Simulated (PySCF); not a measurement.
# Geometry relaxation, with input and output: C₃H₅F₃O

The run: geometry relaxation of C₃H₅F₃O, SMILES OCCC(F)(F)F. Method and program: PBE0-D3(BJ)/def2-SVP geometry optimisation from a GFN2-xTB Hessian, gas phase (PySCF 2.14.0).

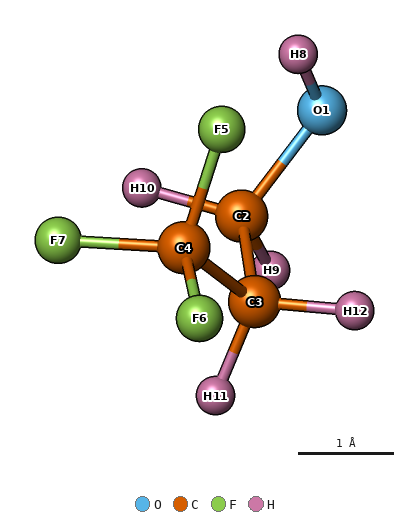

The input geometry (ball-and-stick view, seen at an oblique angle; atoms are numbered from 1 in the order of the input). Bond lengths as drawn: C–C 1.51 to 1.54 Å, C–F 1.34 to 1.35 Å, C–H 1.09 to 1.10 Å, C–O 1.40 Å and H–O 0.96 Å.

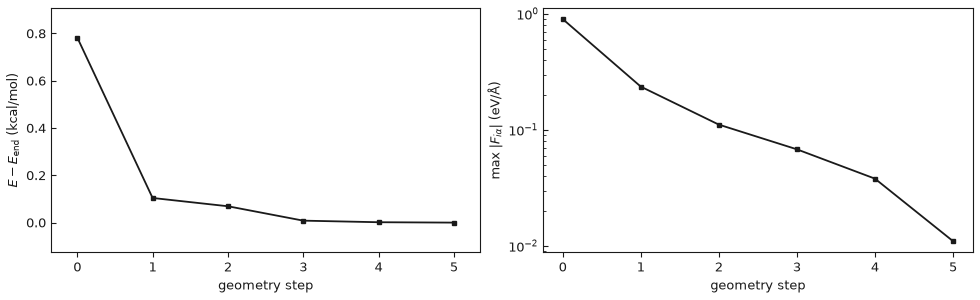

Progress of the relaxation, step by step (steps are counted from 0).

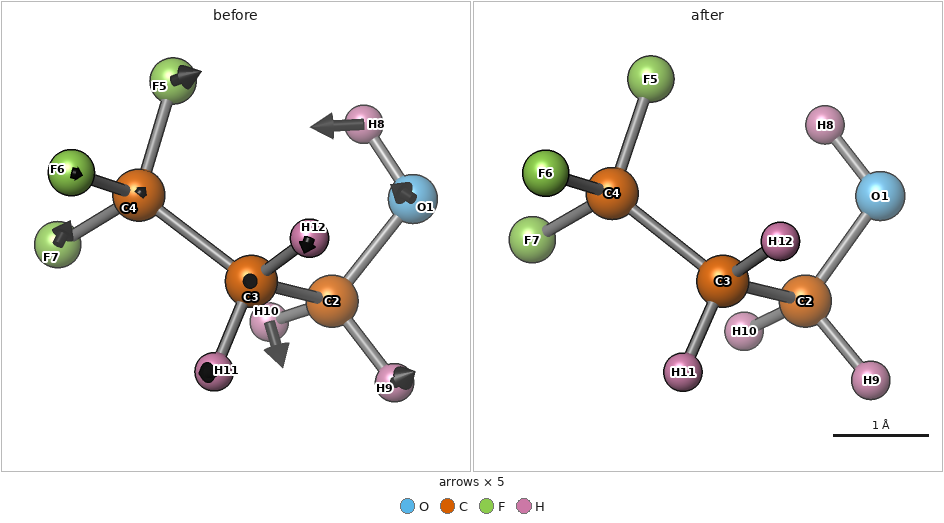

Before (left) and after (right) the relaxation, at one scale (ball-and-stick view, seen at a tilt). The black arrows give the displacements, magnified 5 times. The atom that moves furthest after the best rigid fit is H8 (0.12 Å). By element the largest moves are H 0.12 Å, F 0.07 Å, O 0.07 Å, C 0.03 Å. Among the contacts that change: C2–C3 1.541 → 1.525 Å, C3–C4 1.514 → 1.504 Å, C2–H10 1.099 → 1.109 Å, C2–H9 1.092 → 1.100 Å. The energy falls by 0.78 kcal/mol in 5 geometry steps. The largest force component goes from 0.9 to 0.011 eV/Å. (Atoms are counted from 1 in the order of the input.)

The input and output of the run follow.

## The input
```
{"job": {"kind": "geom", "xc": "PBE0", "basis": "def2-SVP", "d3": "d3bj", "grid": 1, "maxiter": 40}, "charge": 0, "multiplicity": 1}
O      1.897442     0.155275     0.576851
C      1.083286    -0.406204    -0.412162
C     -0.350573    -0.690527     0.074231
C     -1.196426     0.565294     0.096994
F     -0.663839     1.538465     0.858404
F     -2.427112     0.338740     0.576974
F     -1.354277     1.095882    -1.125848
H      1.574141     1.031979     0.816767
H      1.557391    -1.354397    -0.674832
H      1.045998     0.226255    -1.310101
H     -0.843324    -1.401745    -0.588988
H     -0.321510    -1.099702     1.085683
```

The first line tells a small driver script what to run in PySCF; the rest is the geometry in Å.

Command:
```bash
OMP_NUM_THREADS=1 python <driver script> task.json out
```

## Log
```
step      E/eV     max force
  0    -13367.00099   1.0288
  1    -13367.03042   0.2633
  2    -13367.03194   0.1289
  3    -13367.03458   0.0785
  4    -13367.03487   0.0468
  5    -13367.03494   0.0142
```

## Trajectory as extended XYZ (Å, eV, eV/Å), 6 frames, from step=0 to step=5
```
12
Properties=species:S:1:pos:R:3:forces:R:3 step=0 energy=-13367.00099
O     1.8974    0.1553    0.5769    0.0720   0.0520   0.1140
C     1.0833   -0.4062   -0.4122   -0.2410   0.1590   0.6970
C    -0.3506   -0.6905    0.0742    0.4010   0.9020  -0.2900
C    -1.1964    0.5653    0.0970   -0.5140   0.0350  -0.0480
F    -0.6638    1.5385    0.8584    0.2420  -0.1340   0.0540
F    -2.4271    0.3387    0.5770    0.2200  -0.1300  -0.0270
F    -1.3543    1.0959   -1.1258    0.1650  -0.1960   0.0470
H     1.5741    1.0320    0.8168   -0.1220  -0.1140  -0.1260
H     1.5574   -1.3544   -0.6748    0.0380  -0.2220  -0.1860
H     1.0460    0.2263   -1.3101   -0.0500   0.0070  -0.3040
H    -0.8433   -1.4017   -0.5890   -0.2150  -0.2070  -0.1610
H    -0.3215   -1.0997    1.0857    0.0030  -0.1520   0.2290
12
Properties=species:S:1:pos:R:3:forces:R:3 step=1 energy=-13367.03042
O     1.8734    0.2324    0.5616   -0.1500   0.1200  -0.0580
C     1.0912   -0.4206   -0.3965    0.0640   0.1000  -0.2350
C    -0.3434   -0.6721    0.0532   -0.0530  -0.1000   0.1100
C    -1.1874    0.5742    0.1233    0.2260  -0.0970  -0.0210
F    -0.6345    1.4972    0.9415   -0.1090  -0.0290  -0.0640
F    -2.4104    0.3174    0.5816   -0.0160   0.0730  -0.0250
F    -1.3076    1.1499   -1.0795   -0.0600   0.0180   0.0890
H     1.4755    1.0963    0.7389    0.0830  -0.2110  -0.0280
H     1.5693   -1.3970   -0.5901   -0.0500   0.1190   0.0410
H     1.0717    0.1205   -1.3736    0.0290  -0.1110   0.2360
H    -0.8558   -1.3609   -0.6399    0.0630   0.0530   0.0490
H    -0.3407   -1.1382    1.0536   -0.0270   0.0640  -0.0940
12
Properties=species:S:1:pos:R:3:forces:R:3 step=2 energy=-13367.03194
O     1.8895    0.1810    0.5798    0.0570   0.0070   0.0560
C     1.0894   -0.4032   -0.3997   -0.0140  -0.0780  -0.0270
C    -0.3394   -0.6664    0.0601   -0.0650  -0.1110   0.0090
C    -1.1926    0.5699    0.0996    0.0570  -0.0500   0.0220
F    -0.6225    1.5325    0.8533    0.0040   0.0690   0.0360
F    -2.3990    0.3318    0.6110   -0.0320  -0.0010   0.0070
F    -1.3636    1.0884   -1.1196   -0.0230   0.0540  -0.0540
H     1.4954    1.0247    0.8212   -0.0180   0.0730   0.0270
H     1.5540   -1.3661   -0.6566    0.0070  -0.0290   0.0090
H     1.0642    0.1903   -1.3326   -0.0060   0.0400  -0.0800
H    -0.8444   -1.3781   -0.6120    0.0220   0.0240   0.0120
H    -0.3299   -1.1055    1.0695    0.0100   0.0030  -0.0160
12
Properties=species:S:1:pos:R:3:forces:R:3 step=3 energy=-13367.03458
O     1.8817    0.2081    0.5646    0.0030  -0.0130  -0.0080
C     1.0892   -0.4125   -0.4030    0.0000   0.0110   0.0300
C    -0.3408   -0.6721    0.0595    0.0330   0.0260  -0.0200
C    -1.1858    0.5706    0.1113   -0.0680   0.0390  -0.0050
F    -0.6345    1.5145    0.9026    0.0320  -0.0070   0.0180
F    -2.4065    0.3264    0.5869   -0.0020  -0.0240   0.0100
F    -1.3295    1.1253   -1.0975    0.0230  -0.0140  -0.0170
H     1.4816    1.0560    0.7840   -0.0100   0.0140   0.0010
H     1.5615   -1.3806   -0.6253    0.0050  -0.0110  -0.0020
H     1.0640    0.1544   -1.3549   -0.0030  -0.0030  -0.0100
H    -0.8481   -1.3736   -0.6191   -0.0110  -0.0060  -0.0100
H    -0.3316   -1.1173    1.0650   -0.0010  -0.0120   0.0140
12
Properties=species:S:1:pos:R:3:forces:R:3 step=4 energy=-13367.03487
O     1.8789    0.2231    0.5552   -0.0240   0.0060  -0.0190
C     1.0895   -0.4163   -0.4034    0.0140   0.0140  -0.0060
C    -0.3408   -0.6724    0.0590    0.0040   0.0200  -0.0020
C    -1.1847    0.5720    0.1175    0.0110   0.0040   0.0000
F    -0.6393    1.5025    0.9304   -0.0250  -0.0280  -0.0280
F    -2.4113    0.3212    0.5747    0.0220   0.0150  -0.0110
F    -1.3093    1.1431   -1.0865   -0.0040  -0.0110   0.0380
H     1.4739    1.0726    0.7627    0.0070  -0.0240  -0.0040
H     1.5642   -1.3884   -0.6079   -0.0060   0.0220   0.0020
H     1.0642    0.1338   -1.3666    0.0040  -0.0170   0.0320
H    -0.8503   -1.3689   -0.6238    0.0000  -0.0010  -0.0020
H    -0.3339   -1.1231    1.0626   -0.0030  -0.0010   0.0000
12
Properties=species:S:1:pos:R:3:forces:R:3 step=5 energy=-13367.03494
O     1.8791    0.2190    0.5591   -0.0040   0.0050  -0.0010
C     1.0900   -0.4149   -0.4022    0.0010   0.0030  -0.0050
C    -0.3408   -0.6718    0.0579   -0.0020  -0.0050   0.0070
C    -1.1852    0.5718    0.1156    0.0090  -0.0110  -0.0010
F    -0.6347    1.5071    0.9180    0.0010   0.0060   0.0070
F    -2.4078    0.3239    0.5836   -0.0080  -0.0030   0.0000
F    -1.3196    1.1351   -1.0900   -0.0020   0.0060  -0.0070
H     1.4748    1.0675    0.7702    0.0020  -0.0070  -0.0010
H     1.5640   -1.3857   -0.6115   -0.0010   0.0050   0.0000
H     1.0657    0.1393   -1.3622    0.0030  -0.0030   0.0070
H    -0.8493   -1.3685   -0.6258    0.0030   0.0010   0.0010
H    -0.3351   -1.1235    1.0613   -0.0010   0.0030  -0.0060
```

## Summary

- outcome: converged
- total energy: −491.229478 hartree
- hardware: 1 CPU thread, shared host
- wall time: 32 s
- peak memory: 0.47 GiB

Hardware: one thread of Arm Neoverse V1. The machine was shared with other jobs.
